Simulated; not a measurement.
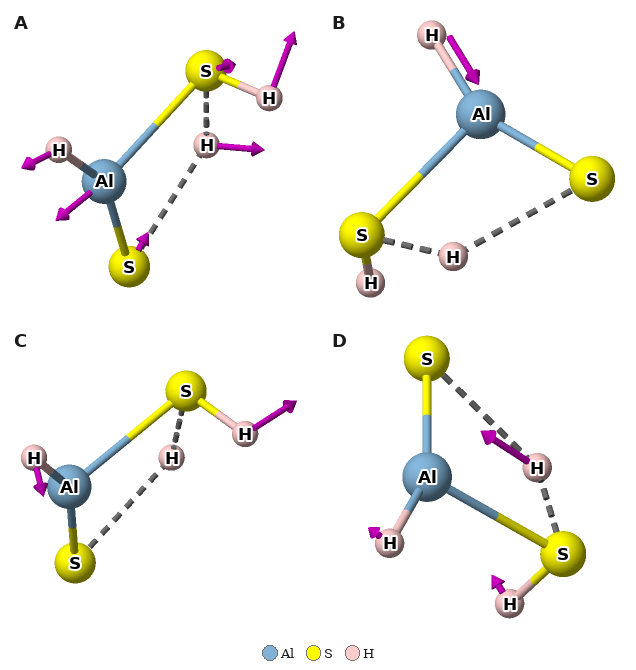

4 normal modes of one molecule or complex, as arrows. Broken sticks mark bonds that form or break. Harmonic vibrations computed with RKS PBE0-D4/def2-TZVP at a stationary point of the same level. It is a saddle point of order 1.

### Match the panels to the wavenumbers 167i cm⁻¹, 246 cm⁻¹, 504 cm⁻¹, 1967 cm⁻¹.

A: 246 cm⁻¹
B: 1967 cm⁻¹
C: 504 cm⁻¹
D: 167i cm⁻¹

Timing: the PBE0-D4/def2-TZVP vibrational analysis behind this (6 atoms in its input) took 46 s (wall time) on 2 threads of Arm Neoverse V2. The host was shared, and the program was a development build.
